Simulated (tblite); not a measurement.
Geometry relaxation, with input and output: C₁₀H₁₃F₉ (part 1 of 2)

System: C₁₀H₁₃F₉.
Method: GFN2-xTB geometry optimisation, gas phase (tblite 0.8.0).

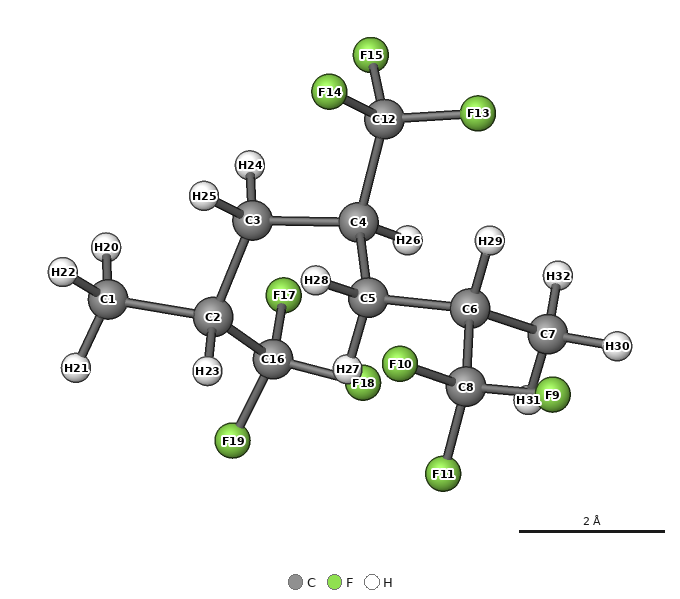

The structure as given in the input (ball-and-stick view, seen at a tilt; atoms are numbered from 1 in the order of the input). Bond lengths as drawn: C–C 1.50 to 1.56 Å, C–F 1.34 to 1.36 Å and C–H 1.08 to 1.11 Å.

## Input
```
{"job": {"xc": "GFN2-xTB", "basis": "xTB", "kind": "relax"}, "charge": 0, "multiplicity": 1}
C      3.580700     0.359900     0.943800
C      2.152900     0.555100     0.372900
C      1.508100    -0.840900     0.205100
C      0.049600    -0.870700    -0.361400
C     -0.914100    -0.062000     0.549800
C     -2.397800     0.013000     0.100900
C     -2.545700     0.591400    -1.309300
C     -3.183400     0.863700     1.101400
F     -4.493500     0.895500     0.769900
F     -3.103500     0.344900     2.348700
F     -2.736900     2.127500     1.141100
C     -0.386900    -2.345100    -0.487800
F     -1.586700    -2.450400    -1.089000
F     -0.472200    -2.939000     0.715100
F      0.500700    -3.033700    -1.227600
C      2.217500     1.363900    -0.894200
F      2.872900     0.696700    -1.876800
F      0.980300     1.644900    -1.363200
F      2.854200     2.542000    -0.706100
H      4.213500    -0.191100     0.253400
H      4.043700     1.336700     1.143200
H      3.543800    -0.185100     1.892600
H      1.597100     1.131700     1.137400
H      2.132300    -1.440900    -0.463400
H      1.513400    -1.346700     1.176100
H      0.049900    -0.453400    -1.355100
H     -0.540400     0.972800     0.614300
H     -0.871000    -0.467900     1.564600
H     -2.826500    -0.990300     0.120400
H     -3.601400     0.694400    -1.563400
H     -2.072500     1.576800    -1.384900
H     -2.093300    -0.062200    -2.053600
```

The first line tells a small driver script what to run in tblite; the rest is the geometry in Å.

Launch command:
```bash
OMP_NUM_THREADS=1 python <driver script> task.json out
```

## What the program printed
```
step      E/eV     max force
  0   -1923.97553    1.535
  1   -1924.06292    0.433
  2   -1924.10003    0.387
  3   -1924.10780    0.135
  4   -1924.11053    0.101
  5   -1924.11311    0.129
  6   -1924.11603    0.134
  7   -1924.11862    0.097
  8   -1924.12060    0.082
  9   -1924.12215    0.082
 10   -1924.12343    0.084
 11   -1924.12451    0.064
 12   -1924.12547    0.061
 13   -1924.12647    0.071
 14   -1924.12751    0.086
 15   -1924.12836    0.062
 16   -1924.12891    0.049
 17   -1924.12934    0.041
 18   -1924.12978    0.061
 19   -1924.13023    0.060
 20   -1924.13066    0.042
 21   -1924.13109    0.043
 22   -1924.13165    0.065
 23   -1924.13235    0.085
 24   -1924.13301    0.064
 25   -1924.13348    0.042
 26   -1924.13385    0.043
 27   -1924.13426    0.062
 28   -1924.13474    0.064
 29   -1924.13514    0.036
 30   -1924.13514    0.036
 31   -1924.13529    0.026
 32   -1924.13549    0.021
 33   -1924.13556    0.020
 34   -1924.13572    0.022
 35   -1924.13583    0.023
 36   -1924.13600    0.024
 37   -1924.13616    0.024
 38   -1924.13630    0.022
 39   -1924.13640    0.019
 40   -1924.13649    0.020
 41   -1924.13658    0.019
 42   -1924.13666    0.017
 43   -1924.13674    0.021
 44   -1924.13682    0.021
 45   -1924.13691    0.023
 46   -1924.13700    0.023
 47   -1924.13709    0.019
 48   -1924.13718    0.019
 49   -1924.13727    0.021
 50   -1924.13738    0.021
 51   -1924.13749    0.020
 52   -1924.13758    0.017
 53   -1924.13765    0.014
 54   -1924.13770    0.015
 55   -1924.13774    0.012
 56   -1924.13778    0.012
 57   -1924.13783    0.013
 58   -1924.13788    0.015
 59   -1924.13793    0.013
 60   -1924.13799    0.016
 61   -1924.13804    0.016
 62   -1924.13808    0.011
 63   -1924.13812    0.012
 64   -1924.13815    0.014
 65   -1924.13818    0.012
 66   -1924.13821    0.010
 67   -1924.13822    0.009
 68   -1924.13823    0.008
 69   -1924.13825    0.010
 70   -1924.13826    0.009
 71   -1924.13828    0.009
 72   -1924.13829    0.008
 73   -1924.13831    0.011
 74   -1924.13833    0.010
 75   -1924.13835    0.008
 76   -1924.13836    0.009
 77   -1924.13838    0.008
 78   -1924.13839    0.008
 79   -1924.13841    0.006
 80   -1924.13841    0.006
 81   -1924.13842    0.005
 82   -1924.13843    0.006
 83   -1924.13843    0.005
 84   -1924.13844    0.006
 85   -1924.13844    0.006
 86   -1924.13845    0.008
 87   -1924.13847    0.008
 88   -1924.13848    0.008
 89   -1924.13850    0.008
 90   -1924.13852    0.010
 91   -1924.13854    0.012
 92   -1924.13857    0.007
 93   -1924.13858    0.009
 94   -1924.13859    0.008
 95   -1924.13860    0.007
 96   -1924.13861    0.005
 97   -1924.13862    0.007
 98   -1924.13863    0.008
 99   -1924.13864    0.010
100   -1924.13866    0.010
101   -1924.13868    0.008
102   -1924.13870    0.009
103   -1924.13872    0.009
104   -1924.13873    0.012
105   -1924.13875    0.008
106   -1924.13876    0.005
107   -1924.13876    0.005
108   -1924.13877    0.005
109   -1924.13877    0.004
```

## Trajectory as extended XYZ (Å, eV, eV/Å), 12 frames, from step=0 to step=109
```
32
Properties=species:S:1:pos:R:3:forces:R:3 step=0 energy=-1923.97553
C     3.5807    0.3599    0.9438   -0.0690   0.3520   0.1260
C     2.1529    0.5551    0.3729    0.2390  -0.6600   1.3650
C     1.5081   -0.8409    0.2051   -0.4680  -0.0220  -0.3380
C     0.0496   -0.8707   -0.3614    0.0930   0.1420   0.9150
C    -0.9141   -0.0620    0.5498    0.0510   0.2530   0.0430
C    -2.3978    0.0130    0.1009    0.6400  -0.1730  -0.3000
C    -2.5457    0.5914   -1.3093   -0.0410   0.2650  -0.0840
C    -3.1834    0.8637    1.1014   -0.0040  -0.4870  -0.3320
F    -4.4935    0.8955    0.7699    0.4400   0.1580   0.3100
F    -3.1035    0.3449    2.3487   -0.0980   0.4200  -0.3180
F    -2.7369    2.1275    1.1411   -0.2260  -0.1910   0.2310
C    -0.3869   -2.3451   -0.4878    0.2240   0.7750   0.1050
F    -1.5867   -2.4504   -1.0890    0.3870  -0.3320   0.1080
F    -0.4722   -2.9390    0.7151   -0.0570  -0.0620  -0.3730
F     0.5007   -3.0337   -1.2276   -0.3560  -0.0880   0.1790
C     2.2175    1.3639   -0.8942    0.1250  -0.0560  -0.3360
F     2.8729    0.6967   -1.8768   -0.3350   0.4840   0.3050
F     0.9803    1.6449   -1.3632    0.4870   0.2020  -0.0980
F     2.8542    2.5420   -0.7061   -0.3480  -0.4870  -0.2680
H     4.2135   -0.1911    0.2534   -0.0590   0.0160  -0.0480
H     4.0437    1.3367    1.1432   -0.1430  -0.3160  -0.1280
H     3.5438   -0.1851    1.8926   -0.0950   0.1120  -0.2880
H     1.5971    1.1317    1.1374    0.0570  -0.0790  -0.4660
H     2.1323   -1.4409   -0.4634    0.0220   0.1200  -0.0350
H     1.5134   -1.3467    1.1761   -0.0250   0.1960  -0.0450
H     0.0499   -0.4534   -1.3551   -0.0760   0.0710  -0.4250
H    -0.5404    0.9728    0.6143   -0.0910  -0.3080  -0.1780
H    -0.8710   -0.4679    1.5646   -0.0320  -0.1340  -0.0630
H    -2.8265   -0.9903    0.1204   -0.1930   0.0330   0.1170
H    -3.6014    0.6944   -1.5634    0.0970   0.0080   0.0590
H    -2.0725    1.5768   -1.3849   -0.0890  -0.2260   0.0890
H    -2.0933   -0.0622   -2.0536   -0.0580   0.0140   0.1700
32
Properties=species:S:1:pos:R:3:forces:R:3 step=9 energy=-1924.12215
C     3.5717    0.3595    0.9499   -0.0300   0.0000  -0.0290
C     2.1489    0.5327    0.4084   -0.0420   0.0060  -0.0430
C     1.4923   -0.8396    0.2047   -0.0090   0.0110  -0.0190
C     0.0511   -0.8455   -0.3442   -0.0230   0.0220  -0.0350
C    -0.9098   -0.0567    0.5564   -0.0240  -0.0250  -0.0070
C    -2.3724   -0.0045    0.0854   -0.0180   0.0000  -0.0070
C    -2.5386    0.5919   -1.3114   -0.0090  -0.0070   0.0170
C    -3.1611    0.8440    1.0803    0.0300  -0.0110  -0.0170
F    -4.4622    0.8945    0.7685   -0.0010   0.0220   0.0410
F    -3.0872    0.3584    2.3315   -0.0090   0.0040  -0.0030
F    -2.7315    2.1139    1.1487    0.0070  -0.0410  -0.0240
C    -0.3718   -2.3087   -0.4737    0.0090   0.0140  -0.0160
F    -1.5534   -2.4630   -1.0890    0.0250  -0.0340  -0.0050
F    -0.4739   -2.9267    0.7117    0.0010   0.0290  -0.0240
F     0.5066   -3.0156   -1.2022    0.0160  -0.0160   0.0460
C     2.2174    1.3408   -0.8866   -0.0110  -0.0110   0.0810
F     2.8564    0.6984   -1.8721   -0.0240   0.0020   0.0270
F     1.0025    1.6649   -1.3698    0.0290   0.0050  -0.0030
F     2.8513    2.5066   -0.7000    0.0420  -0.0050  -0.0450
H     4.1890   -0.1879    0.2402   -0.0420  -0.0100   0.0080
H     4.0310    1.3288    1.1257   -0.0020   0.0040   0.0210
H     3.5471   -0.1893    1.8875   -0.0080   0.0190  -0.0300
H     1.5669    1.1363    1.1105    0.0070   0.0060   0.0210
H     2.1216   -1.4148   -0.4793    0.0010  -0.0200   0.0300
H     1.4927   -1.3432    1.1755    0.0140  -0.0100  -0.0540
H     0.0303   -0.4422   -1.3608    0.0100  -0.0010   0.0300
H    -0.5495    0.9728    0.5985   -0.0190  -0.0240   0.0500
H    -0.8804   -0.4869    1.5609    0.0260   0.0380   0.0140
H    -2.8391   -0.9940    0.1259    0.0400   0.0130  -0.0040
H    -3.5953    0.7011   -1.5417   -0.0050   0.0120  -0.0140
H    -2.0658    1.5697   -1.3678    0.0350  -0.0180  -0.0110
H    -2.0999   -0.0642   -2.0566   -0.0200   0.0250   0.0050
32
Properties=species:S:1:pos:R:3:forces:R:3 step=19 energy=-1924.13023
C     3.5556    0.3604    0.9487   -0.0120  -0.0020  -0.0140
C     2.1339    0.5395    0.4135   -0.0260   0.0240  -0.0480
C     1.4855   -0.8340    0.1977    0.0120   0.0240   0.0020
C     0.0462   -0.8379   -0.3508    0.0140  -0.0040  -0.0230
C    -0.9129   -0.0587    0.5587   -0.0010  -0.0280  -0.0120
C    -2.3737   -0.0139    0.0837   -0.0140   0.0050  -0.0050
C    -2.5365    0.5907   -1.3100   -0.0080   0.0050  -0.0020
C    -3.1557    0.8369    1.0806    0.0220   0.0060  -0.0040
F    -4.4592    0.9040    0.7851    0.0100  -0.0060   0.0040
F    -3.0750    0.3574    2.3335   -0.0040   0.0020  -0.0020
F    -2.7086    2.1017    1.1357   -0.0150  -0.0040   0.0140
C    -0.3630   -2.3057   -0.4750   -0.0030   0.0010   0.0020
F    -1.5299   -2.4862   -1.1092    0.0030   0.0110  -0.0080
F    -0.4811   -2.9014    0.7206   -0.0140  -0.0100  -0.0100
F     0.5365   -3.0192   -1.1707    0.0030   0.0040   0.0300
C     2.2158    1.3439   -0.8825   -0.0120  -0.0140   0.0330
F     2.8388    0.6737   -1.8608   -0.0290   0.0190  -0.0080
F     1.0095    1.6923   -1.3689    0.0170  -0.0070   0.0110
F     2.8808    2.4949   -0.7130    0.0120  -0.0220  -0.0140
H     4.1570   -0.1911    0.2299    0.0270  -0.0130   0.0180
H     4.0220    1.3260    1.1231    0.0150   0.0070   0.0230
H     3.5326   -0.1908    1.8836    0.0060   0.0000   0.0070
H     1.5518    1.1388    1.1188    0.0010   0.0080  -0.0020
H     2.1199   -1.4048   -0.4859   -0.0080   0.0180   0.0080
H     1.4862   -1.3495    1.1616    0.0110   0.0110  -0.0130
H     0.0232   -0.4266   -1.3632    0.0030  -0.0150   0.0060
H    -0.5598    0.9724    0.6152    0.0000  -0.0150  -0.0150
H    -0.8754   -0.4899    1.5623   -0.0090  -0.0120   0.0050
H    -2.8295   -1.0077    0.1187   -0.0050   0.0140   0.0030
H    -3.5910    0.7245   -1.5365   -0.0200   0.0060   0.0050
H    -2.0433    1.5581   -1.3650    0.0310   0.0040  -0.0020
H    -2.1160   -0.0662   -2.0643   -0.0070  -0.0150   0.0120
32
Properties=species:S:1:pos:R:3:forces:R:3 step=29 energy=-1924.13514
C     3.5496    0.3635    0.9574   -0.0190  -0.0010  -0.0060
C     2.1321    0.5534    0.4116   -0.0130   0.0020  -0.0340
C     1.4868   -0.8209    0.1900    0.0100   0.0020   0.0090
C     0.0472   -0.8403   -0.3584    0.0210  -0.0120   0.0000
C    -0.9177   -0.0713    0.5534    0.0220  -0.0090  -0.0020
C    -2.3792   -0.0166    0.0831    0.0100   0.0000  -0.0140
C    -2.5370    0.5924   -1.3082    0.0010   0.0010  -0.0280
C    -3.1506    0.8353    1.0869    0.0120  -0.0020  -0.0030
F    -4.4557    0.9045    0.7988    0.0030   0.0030   0.0120
F    -3.0622    0.3522    2.3380   -0.0150  -0.0020   0.0030
F    -2.7012    2.0988    1.1440   -0.0100  -0.0030  -0.0020
C    -0.3551   -2.3108   -0.4742   -0.0130  -0.0030  -0.0040
F    -1.5012   -2.4912   -1.1455   -0.0090   0.0020  -0.0130
F    -0.5188   -2.8917    0.7233    0.0000   0.0080  -0.0030
F     0.5652   -3.0384   -1.1259   -0.0100   0.0110   0.0090
C     2.2142    1.3500   -0.8878    0.0000  -0.0070   0.0150
F     2.7935    0.6572   -1.8775   -0.0160   0.0180  -0.0040
F     1.0064    1.7291   -1.3479    0.0190  -0.0070   0.0140
F     2.9181    2.4802   -0.7411   -0.0020  -0.0090  -0.0110
H     4.1543   -0.1952    0.2463    0.0100   0.0150   0.0070
H     4.0246    1.3234    1.1420   -0.0020   0.0000  -0.0020
H     3.5111   -0.1905    1.8904    0.0070   0.0080   0.0110
H     1.5496    1.1569    1.1141    0.0050  -0.0170  -0.0160
H     2.1258   -1.3814   -0.4976   -0.0120  -0.0020   0.0140
H     1.4950   -1.3400    1.1513   -0.0060  -0.0090  -0.0020
H     0.0205   -0.4351   -1.3738   -0.0020   0.0040   0.0290
H    -0.5619    0.9580    0.6161   -0.0070   0.0100   0.0110
H    -0.8825   -0.5114    1.5532    0.0100  -0.0010   0.0070
H    -2.8446   -1.0063    0.1146    0.0160  -0.0010   0.0040
H    -3.5877    0.7651   -1.5257   -0.0140   0.0130   0.0120
H    -2.0041    1.5379   -1.3744    0.0070   0.0130   0.0090
H    -2.1497   -0.0850   -2.0613   -0.0010  -0.0240  -0.0220
32
Properties=species:S:1:pos:R:3:forces:R:3 step=39 energy=-1924.13640
C     3.5500    0.3665    0.9583   -0.0030   0.0060  -0.0010
C     2.1336    0.5482    0.4075    0.0040  -0.0030   0.0050
C     1.4888   -0.8268    0.1922    0.0000   0.0040  -0.0020
C     0.0491   -0.8398   -0.3553    0.0060  -0.0020  -0.0010
C    -0.9139   -0.0693    0.5572    0.0090  -0.0050  -0.0040
C    -2.3744   -0.0168    0.0818    0.0100  -0.0050  -0.0080
C    -2.5352    0.5914   -1.3106   -0.0030   0.0090  -0.0060
C    -3.1496    0.8332    1.0848    0.0050  -0.0100   0.0010
F    -4.4549    0.9019    0.7972    0.0070  -0.0030  -0.0030
F    -3.0629    0.3483    2.3353   -0.0040   0.0020   0.0070
F    -2.7022    2.0973    1.1434   -0.0060  -0.0050   0.0010
C    -0.3597   -2.3083   -0.4752   -0.0030   0.0020  -0.0040
F    -1.5039   -2.4863   -1.1505   -0.0050   0.0120  -0.0070
F    -0.5278   -2.8896    0.7215   -0.0050   0.0040  -0.0040
F     0.5602   -3.0376   -1.1250    0.0010  -0.0010   0.0040
C     2.2137    1.3472   -0.8901   -0.0030  -0.0010   0.0030
F     2.7859    0.6607   -1.8877   -0.0140  -0.0120   0.0050
F     1.0040    1.7308   -1.3404   -0.0020   0.0020  -0.0040
F     2.9202    2.4756   -0.7431    0.0020  -0.0020   0.0010
H     4.1618   -0.1889    0.2505   -0.0020   0.0050   0.0120
H     4.0185    1.3301    1.1411   -0.0020  -0.0020   0.0020
H     3.5126   -0.1838    1.8942    0.0040   0.0080  -0.0110
H     1.5467    1.1506    1.1068    0.0090  -0.0020   0.0000
H     2.1254   -1.3920   -0.4932   -0.0040   0.0000   0.0030
H     1.4941   -1.3444    1.1548    0.0040   0.0100  -0.0080
H     0.0224   -0.4282   -1.3674    0.0020  -0.0090  -0.0010
H    -0.5609    0.9611    0.6230    0.0040  -0.0060  -0.0030
H    -0.8782   -0.5108    1.5568   -0.0090   0.0050  -0.0020
H    -2.8335   -1.0090    0.1140   -0.0110   0.0020   0.0030
H    -3.5866    0.7723   -1.5190   -0.0130   0.0050   0.0060
H    -1.9990    1.5351   -1.3783    0.0180   0.0030   0.0010
H    -2.1596   -0.0872   -2.0696    0.0040  -0.0120   0.0140
```

The GFN2-xTB geometry optimisation behind this (32 atoms in its input) took 1.7 s of wall time on one thread of Arm Neoverse V1. The host was shared, so the time is rough.
